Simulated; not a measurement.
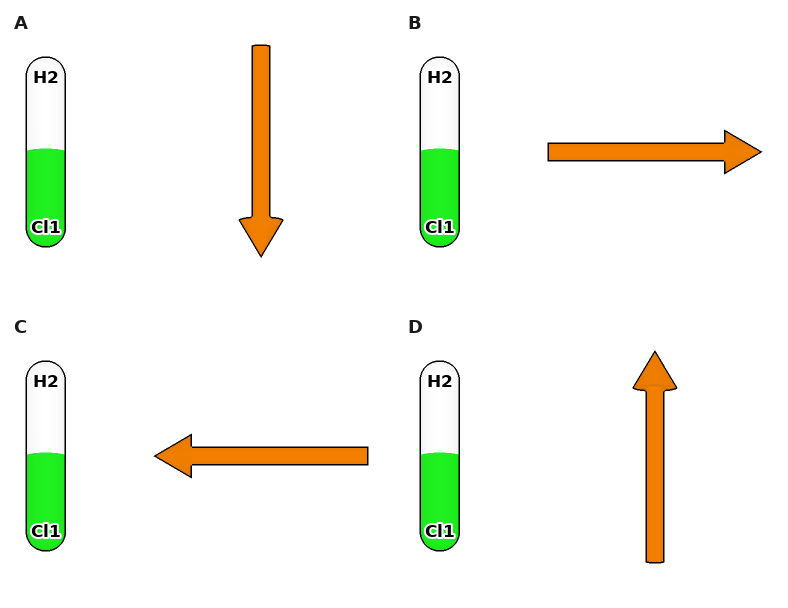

The same molecule four times, each with an arrow. Computed geometry: PBE0-D4/def2-TZVP optimisation. Level of theory: RKS PBE0-D4/def2-TZVP.

Which arrow points along the dipole moment, from the negative to the positive end?

Answer. D. The dipole moment is 1.26 D; it points from the side of Cl1 to the side of H2 (the outermost atoms at the two ends).

The PBE0-D4/def2-TZVP relaxation behind this (2 atoms in its input) took 0.4 s (wall time) on 8 threads of Arm Neoverse V2. The host was shared, and the program was a development build.
